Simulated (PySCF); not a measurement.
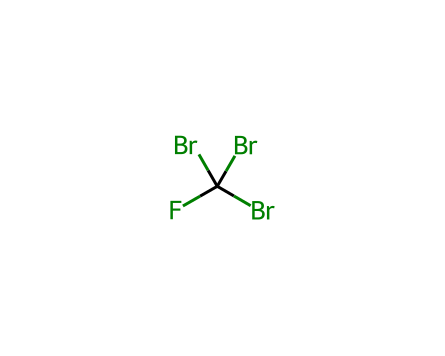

Computed geometry: GFN2-xTB optimisation. No frequency run is at hand to confirm it as a minimum. Level of theory: CAM-B3LYP/def2-SVPD, gas phase (PySCF 2.14.0). Excitations: vertical, linear response.

Estimate the lowest vertical singlet excitation.

Answer. 4.73 eV.

What is the mean static polarisability?

Answer. 78.8 bohr³.

Give the HOMO energy (Kohn–Sham orbital) at this level.

Answer. −9.69 eV.

Give the dipole moment at this level.

Answer. 0.50 D.

The geometry is semi-empirical. Around Br such bond lengths and angles can be off by a tenth of an ångström or more and by several degrees, and values that hang on the shape move with them.

Cost: the TDDFT CAM-B3LYP/def2-SVPD run behind this (5 atoms in its input) took 39 s (wall time) on one thread (processor not recorded).
